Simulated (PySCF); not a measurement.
## C$_{4}$H$_{5}$F$_{3}$O$_{2}$: NMR shielding calculation

- system: C$_{4}$H$_{5}$F$_{3}$O$_{2}$
- method: GIAO PBE0/pcSseg-1 NMR shielding, non-relativistic, gas phase (PySCF 2.14.0)

The geometry comes from this level: GFN2-xTB. Figures and captions count atoms from 1; the log counts them from 0 in places.

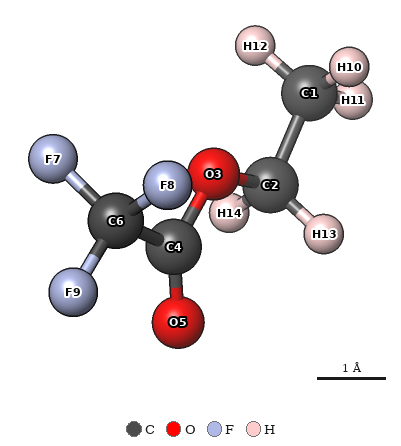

*The input geometry (ball-and-stick view, seen at a tilt; atoms are numbered from 1 in the order of the input).*

Bond lengths as drawn: C–C 1.52 to 1.56 Å, C–F 1.33 to 1.34 Å, C–H 1.09 Å and C–O 1.19 to 1.44 Å.

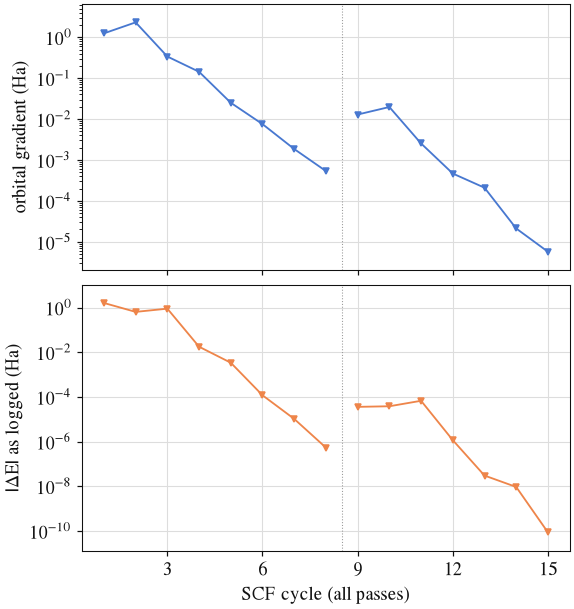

*Convergence of the self-consistent field: orbital gradient and size of the energy change against the SCF cycle. The dotted line marks the change from a coarse to the final integration grid.*

The first 8 cycles use a coarse grid, the final grid takes over at cycle 9, and the field converges after 15 cycles in all.

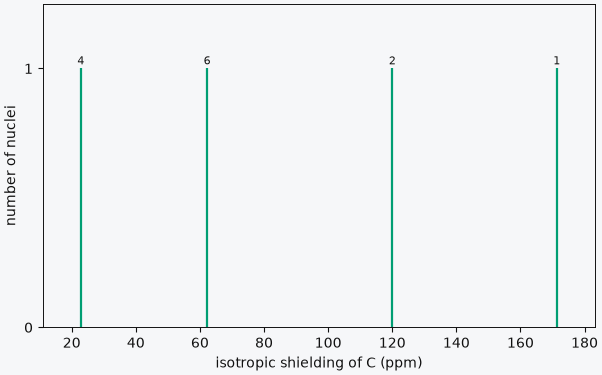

*Isotropic shieldings of the carbon nuclei in this fixed geometry, labelled by atom number; shielding grows to the right, so chemical shift grows to the left.*

The least shielded is C4 (22.8 ppm), the most shielded C1 (171.3 ppm).

These pictures come from the run below.

## Input
```
{"job": {"xc": "PBE0", "basis": "pcSseg-1", "kind": "nmr", "pop": false}, "charge": 0, "multiplicity": 1}
C     -2.261108    -0.349007     0.380929
C     -1.155859     0.156505    -0.523794
O      0.101472    -0.060353     0.145161
C      1.183938     0.316075    -0.488747
O      1.263945     0.823921    -1.567081
C      2.427173    -0.002960     0.397388
F      2.505617    -1.311824     0.665814
F      2.362027     0.639091     1.569955
F      3.560346     0.356476    -0.198284
H     -2.248216     0.188555     1.324800
H     -3.221544    -0.197124    -0.102229
H     -2.126703    -1.408117     0.581530
H     -1.256780     1.226978    -0.729129
H     -1.134985    -0.378691    -1.478478
```

The first line tells a small driver script what to run in PySCF; the rest is the geometry in Å.

Command:
```bash
OMP_NUM_THREADS=1 python <driver script> task.json out
```

## Output
```
coarse grid: 12880 points
cycle   1  E = -604.3840066029  dE =  1.605e+00  |g| = 1.244e+00  |ddm| = 3.295e+00
cycle   2  E = -603.7441331241  dE =  6.399e-01  |g| = 2.310e+00  |ddm| = 1.965e+00
cycle   3  E = -604.6368467731  dE = -8.927e-01  |g| = 3.378e-01  |ddm| = 1.460e+00
cycle   4  E = -604.6545212601  dE = -1.767e-02  |g| = 1.431e-01  |ddm| = 2.759e-01
cycle   5  E = -604.6579116334  dE = -3.390e-03  |g| = 2.505e-02  |ddm| = 8.072e-02
cycle   6  E = -604.6580302837  dE = -1.187e-04  |g| = 7.529e-03  |ddm| = 1.829e-02
cycle   7  E = -604.6580406478  dE = -1.036e-05  |g| = 1.853e-03  |ddm| = 4.625e-03
cycle   8  E = -604.6580411850  dE = -5.373e-07  |g| = 5.359e-04  |ddm| = 1.398e-03
final grid: 128920 points
cycle   9  E = -604.7519448032  dE = -3.591e-05  |g| = 1.290e-02  |ddm| = 2.249e-02
cycle  10  E = -604.7519065995  dE =  3.820e-05  |g| = 1.971e-02  |ddm| = 1.726e-02
cycle  11  E = -604.7519737489  dE = -6.715e-05  |g| = 2.534e-03  |ddm| = 1.090e-02
cycle  12  E = -604.7519749118  dE = -1.163e-06  |g| = 4.661e-04  |ddm| = 1.593e-03
cycle  13  E = -604.7519749420  dE = -3.027e-08  |g| = 2.100e-04  |ddm| = 3.834e-04
cycle  14  E = -604.7519749514  dE = -9.327e-09  |g| = 2.117e-05  |ddm| = 1.475e-04
cycle  15  E = -604.7519749515  dE = -8.686e-11  |g| = 5.713e-06  |ddm| = 1.999e-05
converged SCF energy = -604.7519749515

GIAO shielding tensors (ppm)
atom      isotropic    diamagn.    paramagn.     s11        s22        s33       span
  0 C      171.331     247.243     -75.913    157.398    171.296    185.298     27.900
  1 C      120.034     246.193    -126.159     94.214    102.946    162.941     68.728
  2 O      125.496     404.320    -278.823    -49.868    206.782    219.576    269.444
  3 C       22.849     252.472    -229.624    -78.673     68.060     79.159    157.832
  4 O      -97.417     401.012    -498.429   -353.429   -260.111    321.290    674.718
  5 C       62.244     242.143    -179.899     47.514     59.877     79.343     31.829
  6 F      256.357     473.128    -216.772    174.845    245.851    348.375    173.530
  7 F      256.341     473.111    -216.770    174.826    245.827    348.371    173.545
  8 F      265.126     465.022    -199.896    188.270    262.819    344.288    156.018
  9 H       30.083      29.759       0.324     26.102     28.349     35.799      9.697
 10 H       30.472      27.548       2.924     26.250     27.607     37.561     11.311
 11 H       30.084      29.759       0.326     26.102     28.352     35.800      9.698
 12 H       27.358      31.164      -3.806     22.680     27.730     31.663      8.982
 13 H       27.355      31.163      -3.808     22.677     27.730     31.659      8.982
```

## Summary

| quantity | value |
| --- | --- |
| outcome | converged |
| total energy | −604.751975 hartree |
| HOMO | −8.93 eV |
| LUMO | −0.78 eV |
| dipole moment | 3.50 D |
| isotropic shielding, C | 22.8 to 171.3 ppm |
| isotropic shielding, O | −97.4 to 125.5 ppm |
| isotropic shielding, F | 256.3 to 265.1 ppm |
| isotropic shielding, H | 27.4 to 30.5 ppm |
| hardware | 1 CPU thread, shared host |
| wall time | 20 s |
| peak memory | 0.87 GiB |

Hardware: one thread of Arm Neoverse V2. The machine was shared with other jobs.
